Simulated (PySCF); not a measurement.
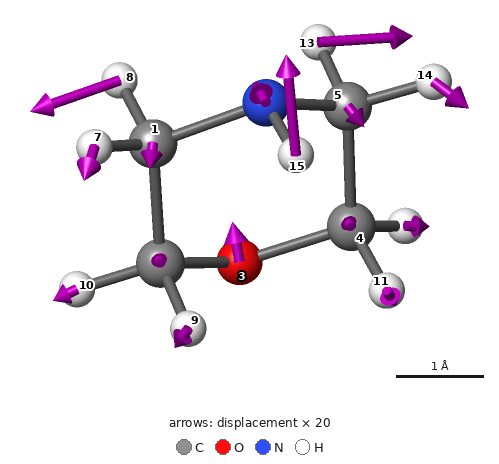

This is a relaxation of C$_{4}$H$_{9}$NO. The starting structure is drawn; purple arrows show the displacements, 20 times their true length. The two geometries are superimposed by the best rigid fit.

A ball-and-stick model, seen at a tilt.

The start comes from GFN2-xTB.

These are results of PBE0-D3(BJ)/def2-SVP geometry optimisation, gas phase (PySCF 2.14.0, density-fitted response routines), not measurements. 

### Which element moves most?

Hydrogen: up to 0.062 Å, against 0.024 Å for oxygen.

### What happened in the run?

An H atom moves most after the best rigid fit: 0.062 Å. Largest moves by element: H 0.062 Å, O 0.024 Å, N 0.021 Å, C 0.016 Å. Near-neighbour distances that change, for instance: C–C 1.534 → 1.523 Å, C–H 1.094 → 1.105 Å, C–O 1.412 → 1.405 Å. Over 3 geometry steps the energy falls by 0.81 kcal/mol.

Time and hardware: the PBE0-D3(BJ)/def2-SVP geometry optimisation behind this (15 atoms in its input) needed 24 s on one thread of Arm Neoverse V1, with a peak memory of 0.56 GiB. The host was shared, so the time is rough.
